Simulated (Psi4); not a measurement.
# AlH3S (SMILES [AlH2][SH]): levels of theory compared

Aim: a comparison of 3 runs (HF/def2-SVP, B3LYP/6-31G*, EP2/6-31++G**) of AlH3S. 

The calculation is run with Psi4 1.11.

## Step 1: Starting point

AlH3S has 5 atoms, charge 0, and is taken as a singlet. As SMILES, `[AlH2][SH]`. Geometry: relaxed at PBE0-D4/def2-TZVP.

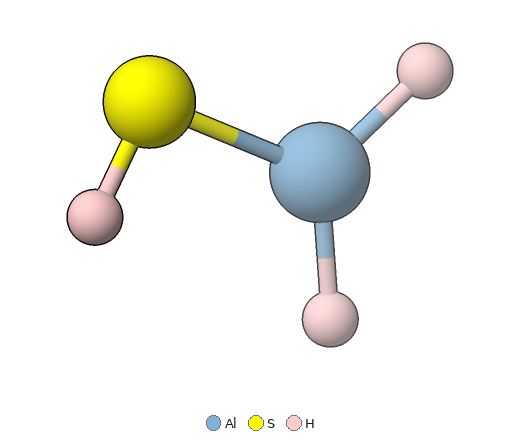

Viewed from a chosen angle; aluminium light blue, sulfur yellow, hydrogen pink.

## Step 2: The energy at HF/def2-SVP (run 1)

input.inp reads:

```
memory 1600 mb

molecule mol {
  Al    -0.616100    -0.064200    -0.181700
  S      1.129100    -0.343100     1.096600
  H     -1.981700    -0.650100     0.351100
  H     -0.441100     0.696000    -1.556400
  H      1.959700     0.287800     0.249000
  units angstrom
  symmetry c1
  no_reorient
  no_com
}

set basis def2-SVP
set puream true
set e_convergence 1e-09
set d_convergence 1e-08
set scf_type pk

energy_value, wavefunction = energy("scf", return_wfn=True)
print_variables()
```

On the command line:

```sh
$ psi4 -n 1 input.inp input.out
```

input.out:

```text
Psi4 1.11 release

   => Loading Basis Set <=

    Name: DEF2-SVP
    Role: ORBITAL
    Keyword: BASIS

         ---------------------------------------------------------
                                   SCF
                              RHF Reference
                        1 Threads,   1525 MiB Core
         ---------------------------------------------------------

  ==> Geometry <==

    Molecular point group: c1
    Full point group: C1

    Geometry (in Angstrom), charge = 0, multiplicity = 1:

[... 85 lines left out ...]
                        Total Energy        Delta E     RMS |[F,P]|
[... 3 lines left out ...]
   @RHF iter   2:  -641.02146460039808   -2.46405e-02   1.24385e-03 DIIS/ADIIS
[... 2 lines left out ...]
   @RHF iter   5:  -641.02460547963506   -1.42096e-05   1.52639e-05 DIIS
[... 2 lines left out ...]
   @RHF iter   8:  -641.02460648165493   -4.25348e-09   2.03568e-07 DIIS
[... 2 lines left out ...]
  Energy and wave function converged.
[... 33 lines left out ...]
    Nuclear Repulsion Energy =             73.8148997314635125
[... 2 lines left out ...]
    Total Energy =                       -641.0246064819477851
[... 16 lines left out ...]
 Dipole Z            :        -27.3385780           26.8855115           -0.4530665
[... 2 lines left out ...]
 ------------------------------------------------------------------------------------

	total time  =          0 seconds =       0.00 minutes

  Variable Map:
  ----------------------------------------------------------------------------
  "CURRENT ENERGY"           =>    -641.024606481948
  "CURRENT REFERENCE ENERGY" =>    -641.024606481948
  "DD SOLVATION ENERGY"      =>       0.000000000000
  "HF KINETIC ENERGY"        =>     640.933285447800
  "HF POTENTIAL ENERGY"      =>   -1281.957891929747
  "HF TOTAL ENERGY"          =>    -641.024606481948
  "HF VIRIAL RATIO"          =>       2.000142481341
  "NUCLEAR REPULSION ENERGY" =>      73.814899731464
  "ONE-ELECTRON ENERGY"      =>   -1035.479199992355
  "PCM POLARIZATION ENERGY"  =>       0.000000000000
  "PE ENERGY"                =>       0.000000000000
  "SCF ITERATION ENERGY"     =>    -641.024606481948
  "SCF ITERATIONS"           =>      10.000000000000
  "SCF TOTAL ENERGY"         =>    -641.024606481948
  "TWO-ELECTRON ENERGY"      =>     320.639693778944

  Array Variable Map:
  ----------------------------------------------------------------------------
  "CURRENT DIPOLE"           =>      -0.058413673844 ... -0.453066478359 1 by 3
  "SCF DIPOLE"               =>      -0.058413673844 ... -0.453066478359 1 by 3
  "SCF TOTAL ENERGIES"       =>    -640.406861823520 ... -641.024606481948 1 by 11

    Psi4 run time: 0:00:00.51
```

Wall time 1.2 s (1 thread of Intel Xeon 6975P-C (Granite Rapids), shared host); peak memory 0.2 GiB.

## Step 3: Energy and gradient at B3LYP/6-31G(d) (Cartesian functions) (run 2)

alh3s.xyz reads:

```xyz
5
AlH3S
Al    -0.616100    -0.064200    -0.181700
S      1.129100    -0.343100     1.096600
H     -1.981700    -0.650100     0.351100
H     -0.441100     0.696000    -1.556400
H      1.959700     0.287800     0.249000
```

calc.py reads:

```python
import psi4

psi4.set_memory('1600 MB')
psi4.set_num_threads(1)
psi4.core.set_output_file('psi4.out', False)

with open('alh3s.xyz') as f:
    atoms = ''.join(f.readlines()[2:])
m = psi4.geometry('0 1\n' + atoms + 'symmetry c1')

psi4.set_options({
    'basis': '6-31G*',
    'reference': 'rks',
    'puream': False,
    'e_convergence': 1e-09,
    'd_convergence': 1e-08,
    'scf_type': 'pk',
    'dft_radial_points': 99,
    'dft_spherical_points': 590,
})

E, wfn = psi4.gradient('B3LYP', return_wfn=True)
psi4.oeprop(wfn, 'MULLIKEN_CHARGES', 'MAYER_INDICES', 'WIBERG_LOWDIN_INDICES', title='B3LYP')
print('gradient / Eh bohr^-1')
print(E.np.round(6))
print(f'energy = {wfn.energy():.10f} Eh')
for k, v in sorted(psi4.core.scalar_variables().items()):
    print(f'{k:45s} {v:18.10f}')
```

On the command line:

```sh
$ python calc.py
```

psi4.out:

```text
gradient() will perform analytic gradient computation.

   => Loading Basis Set <=

    Name: 6-31G*
    Role: ORBITAL
    Keyword: BASIS

         ---------------------------------------------------------
                                   SCF
                              RKS Reference
                        1 Threads,   1525 MiB Core
         ---------------------------------------------------------

  ==> Geometry <==

    Molecular point group: c1
    Full point group: C1

    Geometry (in Angstrom), charge = 0, multiplicity = 1:

[... 141 lines left out ...]
   @RKS iter SAD:  -642.05210650840013   -6.42052e+02   0.00000e+00
[... 2 lines left out ...]
   @RKS iter   3:  -642.45203208537293   -6.83510e-02   1.02302e-03 ADIIS/DIIS
[... 2 lines left out ...]
   @RKS iter   6:  -642.45387201892709   -1.53423e-06   5.90093e-06 DIIS
[... 2 lines left out ...]
   @RKS iter   9:  -642.45387206863927   -3.06954e-11   2.39942e-08 DIIS
[... 29 lines left out ...]
    Final Occupation by Irrep:
[... 10 lines left out ...]
    One-Electron Energy =               -1035.8056695339223552
[... 2 lines left out ...]
    Empirical Dispersion Energy =           0.0000000000000000
[... 16 lines left out ...]
 Dipole X            :          0.3811697           -0.4192212           -0.0380515
[... 98 lines left out ...]
    Weights Tolerance      =       1.00E-15
[... 38 lines left out ...]
  Atomic Valences:

 #  #
 Irrep: 1
      1:    3.064666926860450
      2:    2.092194764195654
      3:    0.985026331155171
      4:    0.979970862236301
      5:    0.948807653250490

  Wiberg Bond Indices using Orthogonal Lowdin Orbitals:

  Irrep: 1 Size: 5 x 5

                 1                   2                   3                   4                   5

    1     0.00000000000000     1.37336134320072     0.95688623015537     0.95458630611785     0.02740199324495
    2     1.37336134320072     0.00000000000000     0.02511494305212     0.03155345899806     0.95959371244553
    3     0.95688623015537     0.02511494305212     0.00000000000000     0.01793994320988     0.00668942346433
    4     0.95458630611785     0.03155345899806     0.01793994320988     0.00000000000000     0.00221440606003
    5     0.02740199324495     0.95959371244553     0.00668942346433     0.00221440606003     0.00000000000000

  Atomic Valences:

 #  #
 Irrep: 1
      1:    3.312235872718896
      2:    2.389623457696435
      3:    1.006630539881687
      4:    1.006294114385819
      5:    0.995899535214832
```

The script printed:

```text
gradient / Eh bohr^-1
[[ 0.004633  0.000163  0.001679]
 [-0.000939  0.00177  -0.003778]
 [ 0.000585  0.000264 -0.000257]
 [-0.000503 -0.000474  0.000686]
 [-0.003775 -0.001723  0.00167 ]]
energy = -642.4538720686 Eh
CURRENT ENERGY                                   -642.4538720686
CURRENT REFERENCE ENERGY                         -642.4538720686
DD SOLVATION ENERGY                                 0.0000000000
DFT FUNCTIONAL TOTAL ENERGY                      -642.4538720686
DFT TOTAL ENERGY                                 -642.4538720686
DFT VV10 ENERGY                                     0.0000000000
DFT XC ENERGY                                     -36.6403331083
GRID ELECTRONS ALPHA                               16.0000000039
GRID ELECTRONS BETA                                16.0000000039
GRID ELECTRONS TOTAL                               32.0000000078
NUCLEAR REPULSION ENERGY                           73.8148997315
ONE-ELECTRON ENERGY                             -1035.8056695339
PCM POLARIZATION ENERGY                             0.0000000000
PE ENERGY                                           0.0000000000
SCF ITERATION ENERGY                             -642.4538720686
SCF ITERATIONS                                     10.0000000000
SCF TOTAL ENERGY                                 -642.4538720686
TWO-ELECTRON ENERGY                               356.1772308421
XC GRID RADIAL POINTS                              99.0000000000
XC GRID SPHERICAL POINTS                          590.0000000000
XC GRID TOTAL POINTS                           279285.0000000000
```

Run time: 5.4 s. Hardware: 1 thread of Intel Xeon 6975P-C (Granite Rapids), shared host; peak memory 0.55 GiB.

## Step 4: Charged excitations at EP2/6-31++G(d,p) (density fitting, Cartesian functions) (run 3)

calc.in reads:

```
memory 1600 mb

molecule mol {
  0 1
  Al    -0.616100    -0.064200    -0.181700
  S      1.129100    -0.343100     1.096600
  H     -1.981700    -0.650100     0.351100
  H     -0.441100     0.696000    -1.556400
  H      1.959700     0.287800     0.249000
}

set {
  basis      6-31++G**
  reference  rhf
  scf_type   disk_df
  ep2_num_ip 4
  ep2_num_ea 1
}

energy('ep2')
```

On the command line:

```sh
$ psi4 calc.in calc.out -n 1
```

calc.out:

```text
Psi4 1.11 release

   => Loading Basis Set <=

    Name: 6-31++G**
    Role: ORBITAL
    Keyword: BASIS

         ---------------------------------------------------------
                                   SCF
                              RHF Reference
                        1 Threads,   1525 MiB Core
         ---------------------------------------------------------

  ==> Geometry <==

    Molecular point group: c1
    Full point group: C1

    Geometry (in Angstrom), charge = 0, multiplicity = 1:

[... 89 lines left out ...]
                           Total Energy        Delta E     RMS |[F,P]|
[... 3 lines left out ...]
   @DF-RHF iter   2:  -641.19328160958105   -3.00670e-02   1.10519e-03 DIIS/ADIIS
[... 2 lines left out ...]
   @DF-RHF iter   5:  -641.19714615829571   -1.70214e-05   1.40275e-05 DIIS
[... 2 lines left out ...]
   @DF-RHF iter   8:  -641.19714769582993   -5.66183e-09   1.90080e-07 DIIS
[... 2 lines left out ...]
  Energy and wave function converged.
[... 33 lines left out ...]
    Nuclear Repulsion Energy =             73.8148997314635125
[... 2 lines left out ...]
    Total Energy =                       -641.1971476962032739
[... 16 lines left out ...]
 Dipole Z            :          1.0600477           -1.5994045           -0.5393568
[... 7 lines left out ...]
    Name: (6-31++G** AUX)
    Role: RIFIT
    Keyword: DF_BASIS_EP2

         ---------------------------------------------------------
                  Second-Order Electron Propagator Theory

         ---------------------------------------------------------

  DFHelper Memory: AOs need 0.015 GiB; user supplied 1.192 GiB.
  SCF_SUBTYPE=INCORE selected. In-core MEM_DF algorithm will be used.
  Using in-core AOs.

  ==> Algorithm <==

  Number of orbitals:            5
  Maximum iterations:           20
  Convergence threshold:  5.00e-05

  ==> Iterations <==

   --------------------------------------------
    Iter   Residual RMS      Max RMS    Remain
   --------------------------------------------
      1     0.02889456     0.03756636      5
      2     0.00228908     0.00348991      5
      3     0.00002475     0.00004578      0
   --------------------------------------------

  ==> Results <==

    Orbital  Koopmans (eV)     EP2 (eV)   EP2 PS
  ----------------------------------------------
       13A         -14.517       -13.591    0.910
       14A         -12.102       -11.526    0.934
       15A         -11.584       -10.737    0.914
       16A         -10.506        -9.671    0.913
       17A           0.844         0.411    0.977
  ----------------------------------------------

  EP2 has completed successfully!

	total time  =          1 seconds =       0.02 minutes

    Psi4 run time: 0:00:00.75
```

Wall time 1.5 s (1 thread of Intel Xeon 6975P-C (Granite Rapids), shared host); peak memory 0.21 GiB.

## Step 5: All runs side by side

```
run                                                 level      task  Cartesian functions  integrals  energy (Eh)  dipole moment (D)  HOMO energy (eV)  LUMO energy (eV)  wall time
  1                                           HF/def2-SVP    energy                   no         pk  -641.024606               1.29            -10.45              1.43      1.2 s
  2                    B3LYP/6-31G* (Cartesian functions)  gradient                  yes         pk  -642.453872               1.27             -7.51             -1.59      5.4 s
  3  EP2/6-31++G** (density fitting, Cartesian functions)     ip_ea                  yes    disk_df  -641.197148                  –            -10.51              0.84      1.5 s
```

## Step 6: What came out

| quantity | value |
| --- | --- |
| run 3: ground-state or mean-field energy | -641.19715 Eh |
| run 3: HOMO energy (Hartree–Fock orbitals) | -10.51 eV |
| run 3: LUMO energy (Hartree–Fock orbitals) | 0.84 eV |
| run 3: HOMO–LUMO gap (Hartree–Fock orbitals) | 11.35 eV |

In words: All runs together took 8.2 s, the longest 5.4 s.
